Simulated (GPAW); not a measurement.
**Sc K-edge XANES of Sc3TlB (Pm-3m)**

What does one-electron theory with a core hole give for the Sc K edge of Sc3TlB (Pm-3m)?

Program: GPAW 26.7.0. Level of theory: X-ray absorption from dipole matrix elements to empty bands, plane-wave PAW LDA, without spin-orbit coupling. Results are calculated unless marked as measured.

**1. Starting point**

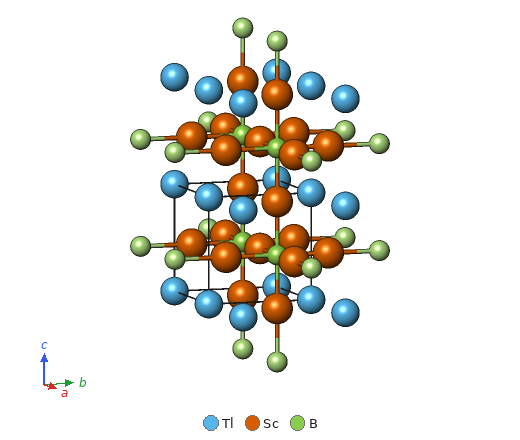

The starting structure, seen slightly off an axis (thallium blue, scandium orange, boron green). 2×1×2 cells are drawn. Some periodic images of atoms are drawn too.

Coordinates:

```cif
data_structure
_symmetry_space_group_name_H-M 'Pm-3m'
_symmetry_Int_Tables_number 221
_cell_length_a 4.5200
_cell_length_b 4.5200
_cell_length_c 4.5200
_cell_angle_alpha 90.000
_cell_angle_beta 90.000
_cell_angle_gamma 90.000
_cell_volume 92.35
loop_
_atom_site_label
_atom_site_type_symbol
_atom_site_symmetry_multiplicity
_atom_site_Wyckoff_symbol
_atom_site_fract_x
_atom_site_fract_y
_atom_site_fract_z
_atom_site_occupancy
Tl1 Tl 1 a 0.00000 0.00000 0.00000 1
Sc1 Sc 3 c 0.50000 0.50000 0.00000 1
B1 B 1 b 0.50000 0.50000 0.50000 1
```

**2. Ground state of the crystal**

A plain self-consistent run shows whether there is a gap, which decides the set-up of the core-hole run.

scf.py reads:

```python
import numpy as np
from ase import Atoms
from ase.parallel import parprint, paropen
from gpaw import GPAW, PW, FermiDirac, Mixer, MixerDif, setup_paths
from gpaw.test import gen
setup_paths.insert(0, '.')
gen('Sc', name='nch1s', xcname='LDA', corehole=(1, 0, 0), write_xml=True)
from gpaw.mpi import world
world.barrier()

atoms = Atoms('TlSc3B',
    cell=[[4.52, 0, 0],
     [0, 4.52, 0],
     [0, 0, 4.52]],
    scaled_positions=[[0, 0, 0],
     [0.5, 0.5, 0],
     [0.5, 0, 0.5],
     [0, 0.5, 0.5],
     [0.5, 0.5, 0.5]],
    pbc=True)
atoms.calc = calc = GPAW(legacy_gpaw=True, mode=PW(430, force_complex_dtype=True), xc='LDA', setups={1: 'nch1s'},
    kpts={'size': (6, 6, 6), 'gamma': True}, occupations=FermiDirac(0.05),
    charge=0, mixer=Mixer(0.1, 5, 50), maxiter=150,
    convergence={'density': 0.0001, 'eigenstates': 1e-6}, txt='scf.txt')
energy = atoms.get_potential_energy() + calc.get_reference_energy()
ef = calc.get_fermi_level()
out = dict(energy=energy, fermi=ef, forces=atoms.get_forces().tolist())
parprint(f'all-electron energy {energy:.4f} eV, Fermi level {ef:.4f} eV')
ev = np.array([[calc.get_eigenvalues(k, s) for k in range(len(calc.get_ibz_k_points()))] for s in range(calc.get_number_of_spins())])
out['homo'], out['lumo'], out['counts'] = ev[ev < ef].max(), ev[ev > ef].min(), sorted(set((ev < ef).sum((0, 2)).tolist()))
out['filled'] = (ev[:, 0] < ef).sum(1).tolist()
import json
with paropen('out.json', 'w') as f:
    json.dump(out, f)
```

The run is started by

```bash
> OMP_NUM_THREADS=1 mpirun -n 4 gpaw python scf.py
```

Numbers of over 12 decimals in the logs are rounded to 6 here.

The program printed:

```text
Input parameters:
  convergence: {density: 0.0001,
                eigenstates: 1e-06}
  kpts: {gamma: True,
         size: (6, 6, 6)}
  maxiter: 150
  mixer: {backend: pulay,
          beta: 0.1,
          method: separate,
          nmaxold: 5,
          weight: 50}
  mode: {ecut: 430.0,
         force_complex_dtype: True,
         name: pw}
  occupations: {fixmagmom: False,
                name: fermi-dirac,
                width: 0.05}
  setups: {1: nch1s}

Initialize ...

[... PAW data sets ...]

Reference energy: -612635.336439  # eV

Spin-paired calculation

[... convergence settings ...]
Symmetries present (total): 16
  [... symmetry matrices ...]

216 k-points: 6 x 6 x 6 Monkhorst-Pack grid + [1/12,1/12,1/12]
40 k-points in the irreducible part of the Brillouin zone
       k-points in crystal coordinates                weights
   0:     0.00000000    0.00000000    0.00000000          1/216
   1:     0.00000000    0.00000000    0.16666667          2/216
   2:     0.00000000    0.00000000    0.33333333          2/216
   3:     0.00000000    0.00000000    0.50000000          1/216
   4:     0.16666667    0.00000000    0.00000000          4/216
   5:     0.16666667    0.00000000    0.16666667          8/216
   6:     0.16666667    0.00000000    0.33333333          8/216
   7:     0.16666667    0.00000000    0.50000000          4/216
   8:     0.16666667    0.16666667    0.00000000          4/216
   9:     0.16666667    0.16666667    0.16666667          8/216
          ...
  39:     0.50000000    0.50000000    0.50000000          1/216

Wave functions: Plane wave expansion
  Cutoff energy: 430.000 eV
  Number of coefficients (min, max): 1844, 1890
  Pulay-stress correction: 0.000000 eV/Ang^3 (de/decut=0.000000)
  Using FFTW library
  Wavefunction extrapolation:
    Improved wavefunction reuse through dual PAW basis

Occupation numbers: Fermi-Dirac:
  width: 0.0500  # eV

Eigensolver
   Davidson(niter=2)

Densities:
  Coarse grid: 24*24*24 grid
  Fine grid: 48*48*48 grid
  Total Charge: 0.000000

Density mixing:
  Method: separate
  Backend: pulay
  Linear mixing parameter: 0.1
  old densities: 5
  Width of damping distribution: 1.1
  Damping of long wavelength oscillations: 50

[... Hamiltonian set-up ...]
Number of atoms: 5
Number of atomic orbitals: 52
Number of bands in calculation: 34
Number of valence electrons: 49
Bands to converge: occupied

... initialized

Initializing position-dependent things.

Density initialized from atomic densities
Creating initial wave functions:
  34 bands from LCAO basis set

Positions:
   0 Tl     0.000000    0.000000    0.000000    ( 0.0000,  0.0000,  0.0000)
   1 Sc     2.260000    2.260000    0.000000    ( 0.0000,  0.0000,  0.0000)
   2 Sc     2.260000    0.000000    2.260000    ( 0.0000,  0.0000,  0.0000)
   3 Sc     0.000000    2.260000    2.260000    ( 0.0000,  0.0000,  0.0000)
   4 B      2.260000    2.260000    2.260000    ( 0.0000,  0.0000,  0.0000)

Unit cell:
           periodic     x           y           z      points  spacing
  1. axis:    yes    4.520000    0.000000    0.000000    24     0.1883
  2. axis:    yes    0.000000    4.520000    0.000000    24     0.1883
  3. axis:    yes    0.000000    0.000000    4.520000    24     0.1883

  Lengths:   4.520000   4.520000   4.520000
  Angles:   90.000000  90.000000  90.000000

Effective grid spacing dv^(1/3) = 0.1883

iter:   1   -33.219125
iter:   2   -30.425771   -0.15  -1.11
iter:   3   -28.562947   +0.48  -1.19
iter:   4   -28.173955   -0.35  -1.54
iter:   5   -28.250124   -0.72  -1.61
iter:   6   -28.276475   -0.68  -1.60
iter:   7   -28.524841   -0.93  -1.68
iter:   8   -28.344324   -1.53  -1.79
[...]
iter:  12   -28.365367c  -1.81  -2.09
[...]
iter:  17   -28.312987   -1.87  -1.86
iter:  18   -28.247109   -1.29  -2.06
iter:  19   -28.261105   -1.72  -2.60
iter:  20   -28.266798c  -2.06  -2.95
iter:  21   -28.268582c  -2.46  -3.52
iter:  22   -28.268238c  -3.07  -3.39
iter:  23   -28.268403c  -3.61  -3.48
iter:  24   -28.268439c  -3.91  -3.55
iter:  25   -28.268760c  -3.63  -3.84
iter:  26   -28.268508c  -4.40  -3.54
iter:  27   -28.268502c  -4.85  -4.14c
iter:  28   -28.268529c  -5.04  -4.15c
iter:  29   -28.268531c  -5.39  -4.19c
iter:  30   -28.268521c  -5.82  -4.12c
iter:  31   -28.268520c  -5.75  -4.21c
iter:  32   -28.268516c  -6.06c -4.52c

Converged after 32 iterations.

Dipole moment: (-0.000000, -0.000000, -0.000000) |e|*Ang

Energy contributions relative to reference atoms: (reference = -612635.336439)

Kinetic:        +14.929996
Potential:       -9.512223
External:        +0.000000
XC:             -34.435104
Entropy (-ST):   -0.038293
Local:           +0.767961
SIC:             +0.000000
--------------------------
Free energy:    -28.287662
Extrapolated:   -28.268516

Showing only first 2 kpts
 Kpt  Band  Eigenvalues  Occupancy
  0    22      7.14166    0.02499
  0    23      7.14166    0.02499
  0    24      7.31436    0.00080
  0    25      7.31436    0.00080

  1    22      7.17734    0.01232
  1    23      7.17734    0.01232
  1    24      7.33318    0.00055
  1    25      7.36191    0.00031

Fermi level: 6.92318

No gap
No difference between direct/indirect transitions

Forces in eV/Ang:
  0 Tl   -0.00000    0.00000    0.00000
  1 Sc    0.00000    0.00000    0.00000
  2 Sc    0.00000    0.00000    0.00000
  3 Sc    0.00000    0.00000    0.00000
  4 B    -0.00000    0.00000    0.00000
Scalar-relativistic atomic LDA calculation for Sc (Scandium, Z=21)
Core hole in 1s state (1s occupation: 2.0)
600 radial gridpoints.
|------------------------------------------------|
|------------------------------------------------|
[... the atom generator's iteration count ...]

Energy contributions:
-------------------------
Kinetic:     +767.457608
XC:           -37.092069
Potential:  -1492.606323
-------------------------
Total:       -762.240784

state      eigenvalue         ekin         rmax
-----------------------------------------------
1s^2.0 :  -161.115533   213.479235        0.048
2s^2.0 :   -17.378234    36.310250        0.284
2p^6.0 :   -14.259882    35.282801        0.232
3s^2.0 :    -2.010394     7.346128        0.926
3p^6.0 :    -1.233599     6.170333        0.967
3d^1.0 :    -0.125875     2.904225        1.096
4s^2.0 :    -0.157729     0.781674        3.069
4p^0.0 :    -0.055869     0.428549        4.035
-----------------------------------------------
(units: Bohr and Hartree)

Generating PAW setup
Kinetic energy of the core from tauc = 714.815722
Cutoffs:
rc(s)=2.320
rc(p)=2.420
rc(d)=2.260
rc(vbar)=2.260
rc(comp)=2.320
rc(nct)=2.420

Kinetic energy of the core states: 711.275779
Charge: 0.0
Core electrons: 10.0
Valence electrons: 11.0
Pseudo-core charge: 0.000003
Shape function alpha=1.858
Pseudo-electron charge 5.370589
state    eigenvalue         norm
--------------------------------
3s(2) :    -2.010394     0.485647
4s(2) :    -0.157729     0.974367
3p(6) :    -1.233599     0.308068
4p(0) :    -0.055869     0.980668
3d(1) :    -0.125875     0.602148
*d    :     0.874125
--------------------------------

Diagonalizing with gridspacing h=0.050

state   all-electron     PAW
-------------------------------
3s:      -2.010394    -2.010857
3p:      -1.233599    -1.234662
3d:      -0.125875    -0.126424
*f:                    0.063053
-------------------------------
all-electron energy -612663.6050 eV, Fermi level 6.9232 eV
```

It took 25 s on 4 MPI ranks of Intel Xeon Platinum 8488C (Sapphire Rapids), shared host; peak memory 0.22 GiB.

The mesh shows no gap, so the system is treated as a metal and the core electron is put at the Fermi level (neutral cell).

**3. Spectrum without a core hole, Sc atom 2**

Without a hole the spectrum is the empty density of states of the right symmetry on the absorber, weighted by matrix elements. It needs only the small cell and serves as the baseline. The data set with a hole of occupation 0 only carries the core orbital.

The absorber has 2 B at 2.26 Å (linear, site symmetry 4/mmm).

xas.py reads:

```python
import numpy as np
from ase import Atoms
from ase.parallel import parprint, paropen
from gpaw import GPAW, PW, FermiDirac, Mixer, MixerDif, setup_paths
from gpaw.test import gen
setup_paths.insert(0, '.')
gen('Sc', name='nch1s', xcname='LDA', corehole=(1, 0, 0), write_xml=True)
from gpaw.mpi import world
world.barrier()

atoms = Atoms('TlSc3B',
    cell=[[4.52, 0, 0],
     [0, 4.52, 0],
     [0, 0, 4.52]],
    scaled_positions=[[0, 0, 0],
     [0.5, 0.5, 0],
     [0.5, 0, 0.5],
     [0, 0.5, 0.5],
     [0.5, 0.5, 0.5]],
    pbc=True)
atoms.calc = calc = GPAW(legacy_gpaw=True, mode=PW(430, force_complex_dtype=True), xc='LDA', setups={1: 'nch1s'},
    kpts={'size': (8, 8, 8), 'gamma': True}, occupations=FermiDirac(0.1),
    charge=0, mixer=Mixer(0.1, 5, 50), maxiter=150,
    convergence={'density': 0.0001, 'eigenstates': 1e-6}, txt='scf.txt')
energy = atoms.get_potential_energy() + calc.get_reference_energy()
ef = calc.get_fermi_level()
out = dict(energy=energy, fermi=ef, forces=atoms.get_forces().tolist())
parprint(f'all-electron energy {energy:.4f} eV, Fermi level {ef:.4f} eV')
ev = np.array([[calc.get_eigenvalues(k, s) for k in range(len(calc.get_ibz_k_points()))] for s in range(calc.get_number_of_spins())])
out['homo'], out['lumo'], out['counts'] = ev[ev < ef].max(), ev[ev > ef].min(), sorted(set((ev < ef).sum((0, 2)).tolist()))
out['filled'] = (ev[:, 0] < ef).sum(1).tolist()

from ase.units import Ha
from gpaw.xas import dipole_matrix_elements
nb = int(calc.get_number_of_electrons() / 2) + 73
top, nb = nb, nb + 8 + nb // 12
nscf = calc.fixed_density(kpts={'size': (5, 5, 5), 'gamma': True}, nbands=nb,
    convergence={'bands': top, 'eigenstates': 5e-3}, maxiter=60, txt='nscf.txt')
cell = atoms.cell.array
ops = [cell.T @ U.T @ np.linalg.inv(cell.T) for U in nscf.wfs.kd.symmetry.op_scc]
E = np.arange(-25, 34, 0.1)
fwhm = np.interp(E, [4, 25], [0.9, 3.5])
Y, X, zero, highest = 0, 0, 1e9, 1e9
for spin in range(nscf.get_number_of_spins()):
    wfs = nscf.wfs
    mine = wfs.bd.get_slice()  # this rank's bands
    A = dipole_matrix_elements(wfs.setups[1])
    eps = np.zeros((wfs.kd.nibzkpts, nb))
    d = np.zeros((3, A.shape[1], wfs.kd.nibzkpts, nb), complex)
    for kpt in wfs.kpt_u:
        if kpt.s == spin and 1 in kpt.P_ani:
            eps[kpt.k, mine] = kpt.eps_n * Ha
            d[:, :, kpt.k, mine] = (kpt.weight * wfs.nspins / 2) ** 0.5 * np.inner(A, kpt.P_ani[1])
    world.sum(eps)
    world.sum(d)
    T = np.einsum('amkn,bmkn->abkn', d, d.conj()).real
    T = sum(np.einsum('ai,ijkn,bj->abkn', R, T, R) for R in ops) / len(ops)
    empty = eps > ef
    zero, highest = min(zero, eps[empty].min()), min(highest, eps[:, top - 1].min())
    lines = [(eps, T, empty)] if spin == 0 else lines + [(eps, T, empty)]
for eps, T, empty in lines:
    f = np.einsum('aakn->akn', T).reshape(3, -1)
    x = eps.ravel() - zero
    w = np.interp(x, E, fwhm) / 2.35482
    g = np.exp(-0.5 * ((E[:, None] - x) / w) ** 2) / (w * (2 * np.pi) ** 0.5)
    Y = Y + (f * empty.ravel()) @ g.T
    X = X + (f * ~empty.ravel()) @ g.T
out.update(E=E.round(2).tolist(), xas=Y.tolist(), xes=X.tolist(), zero=zero, valid=highest - zero, nk=len(eps), nb=nb)
for i in range(0, len(E), 10):
    parprint(f'{E[i]:7.2f}', *(f'{v:10.3e}' for v in Y[:, i]))
import json
with paropen('out.json', 'w') as f:
    json.dump(out, f)
```

The run is started by

```bash
> OMP_NUM_THREADS=1 mpirun -n 4 gpaw python xas.py
```

The program printed:

```text
Input parameters:
  convergence: {density: 0.0001,
                eigenstates: 1e-06}
  kpts: {gamma: True,
         size: (8, 8, 8)}
  maxiter: 150
  mixer: {backend: pulay,
          beta: 0.1,
          method: separate,
          nmaxold: 5,
          weight: 50}
  mode: {ecut: 430.0,
         force_complex_dtype: True,
         name: pw}
  occupations: {fixmagmom: False,
                name: fermi-dirac,
[...]
*d    :     0.874125
--------------------------------

Diagonalizing with gridspacing h=0.050

state   all-electron     PAW
-------------------------------
3s:      -2.010394    -2.010857
3p:      -1.233599    -1.234662
3d:      -0.125875    -0.126424
*f:                    0.063053
-------------------------------
all-electron energy -612663.6132 eV, Fermi level 6.9668 eV
[...]
32.00  1.395e-06  1.395e-06  1.208e-06
  33.00  1.309e-06  1.309e-06  1.109e-06
[key lines of the parts left out:]
Converged after 32 iterations.
Dipole moment: (-0.000000, -0.000000, -0.000000) |e|*Ang
Free energy:    -28.346922
Fermi level: 6.96677
```

The job ended after 58 s (4 MPI ranks; peak memory 0.3 GiB; 3.9 min of CPU time).

The Sc K spectrum, Sc atom 2, no core hole (energy from the lowest empty level; intensity scaled to a mean of 1 over the first 20 eV):

```tsv
E (eV)	intensity
-2.0	0.00
-0.5	0.03
1.0	0.27
2.5	0.58
4.0	0.43
5.5	0.52
7.0	0.44
8.5	1.32
10.0	1.48
11.5	1.32
13.0	1.31
14.5	1.31
16.0	1.63
17.5	1.30
19.0	1.20
20.5	1.17
22.0	1.24
23.5	1.31
25.0	1.41
26.5	1.63
28.0	1.97
29.5	2.19
31.0	2.25
```

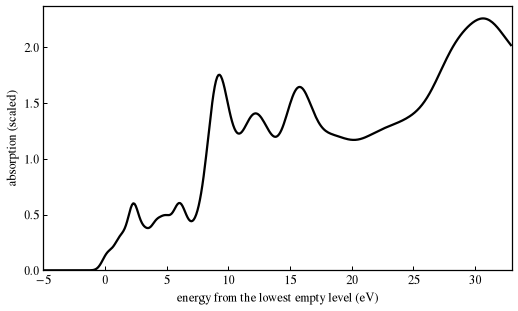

The Sc K edge, Sc atom 2, no core hole: main maxima at 9.3, 12.2 and 15.8 eV.

Main maxima below 30 eV (height): 2.3 eV (0.60), 6.0 eV (0.60), 9.3 eV (1.75), 12.2 eV (1.41) and 15.8 eV (1.64). A K edge sees empty p states. The weak features of the first eV are p character mixed into the empty d bands; the main 4p edge lies above them.

The same matrix elements for filled bands give the Sc K emission of Sc atom 2 (ground-state approximation; energy from the lowest empty level, largest value 1):

```tsv
E (eV)	emission
-24.0	0.00
-22.5	0.00
-21.0	0.00
-19.5	0.00
-18.0	0.00
-16.5	0.00
-15.0	0.00
-13.5	0.00
-12.0	0.00
-10.5	0.04
-9.0	0.00
-7.5	0.03
-6.0	0.25
-4.5	0.10
-3.0	0.13
-1.5	0.44
0.0	0.60
1.5	0.00
3.0	0.00
```

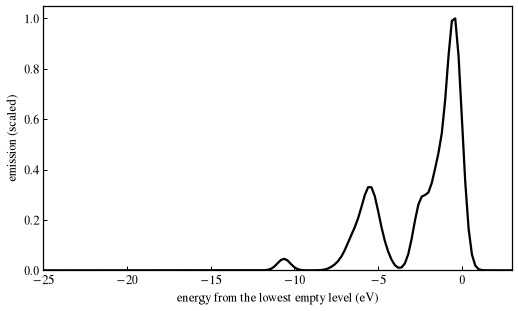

X-ray emission from the filled bands.

Emission maxima: -5.6 eV (0.33) and -0.4 eV (1.00).

**4. Reference energy of the supercell**

The photon energy needs a difference of total energies, so the cell and mesh of the coming hole run are first run without a hole.

Edit scf.py of step 2 so:

```diff
@@ -10,14 +10,19 @@
 
-atoms = Atoms('TlSc3B',
-    cell=[[4.52, 0, 0],
-     [0, 4.52, 0],
-     [0, 0, 4.52]],
+atoms = Atoms('Tl2Sc6B2',
+    cell=[[4.52, 0, 4.52],
+     [0, 4.52, 4.52],
+     [0, -4.52, 4.52]],
     scaled_positions=[[0, 0, 0],
+     [0, 0.5, 0.5],
+     [0.5, 0, 0.5],
      [0.5, 0.5, 0],
-     [0.5, 0, 0.5],
-     [0, 0.5, 0.5],
-     [0.5, 0.5, 0.5]],
+     [0.5, 0, 0],
+     [0.5, 0.5, 0.5],
+     [0, 0.5, 0],
+     [0, 0, 0.5],
+     [0.5, 0.25, 0.75],
+     [0.5, 0.75, 0.25]],
     pbc=True)
-atoms.calc = calc = GPAW(legacy_gpaw=True, mode=PW(430, force_complex_dtype=True), xc='LDA', setups={1: 'nch1s'},
-    kpts={'size': (6, 6, 6), 'gamma': True}, occupations=FermiDirac(0.05),
+atoms.calc = calc = GPAW(legacy_gpaw=True, mode=PW(430, force_complex_dtype=True), xc='LDA', setups={2: 'nch1s'},
+    kpts={'size': (5, 5, 5), 'gamma': True}, occupations=FermiDirac(0.1),
     charge=0, mixer=Mixer(0.1, 5, 50), maxiter=150,
```

The run is started by

```bash
> OMP_NUM_THREADS=1 mpirun -n 4 gpaw python scf.py
```

The program printed:

```text
Input parameters:
  convergence: {density: 0.0001,
                eigenstates: 1e-06}
  kpts: {gamma: True,
         size: (5, 5, 5)}
  maxiter: 150
  mixer: {backend: pulay,
          beta: 0.1,
          method: separate,
          nmaxold: 5,
          weight: 50}
  mode: {ecut: 430.0,
         force_complex_dtype: True,
         name: pw}
  occupations: {fixmagmom: False,
                name: fermi-dirac,
[...]
4s(2) :    -0.157729     0.974367
3p(6) :    -1.233599     0.308068
4p(0) :    -0.055869     0.980668
3d(1) :    -0.125875     0.602148
*d    :     0.874125
--------------------------------

Diagonalizing with gridspacing h=0.050

state   all-electron     PAW
-------------------------------
3s:      -2.010394    -2.010857
3p:      -1.233599    -1.234662
3d:      -0.125875    -0.126424
*f:                    0.063053
-------------------------------
all-electron energy -1225327.2270 eV, Fermi level 6.9655 eV
[key lines of the parts left out:]
Converged after 29 iterations.
Dipole moment: (-0.000000, -0.000000, -0.000000) |e|*Ang
Free energy:    -56.695043
Fermi level: 6.96549
```

The job ended after 56 s (4 MPI ranks; peak memory 0.31 GiB; 3.7 min of CPU time).

Reference energy: -1225327.227 eV with the cores included.

(Part 1 of 3 ends here.)

[Banner, clock and machine lines of the logs are left out without a mark of their own.]

[Logs are printed without paths, hosts, clocks, repeated set-up lines and the standing remarks that a program may print on its own settings, such as how far it seeks lower states.]

[Hosts, paths, dates, database ids (printed as entryN), source tags and the programs' standing remarks are cut or masked in the printed files.]

[Lists of maxima count a maximum above −3 eV only where it reaches 4 % of the highest in the window and stands out from its surroundings by 2 % of it (1.5 % where it reaches 55 %); shoulders and weaker maxima are passed over, and of the rest the first, up to two pre-edge ones and the few strongest are named.]
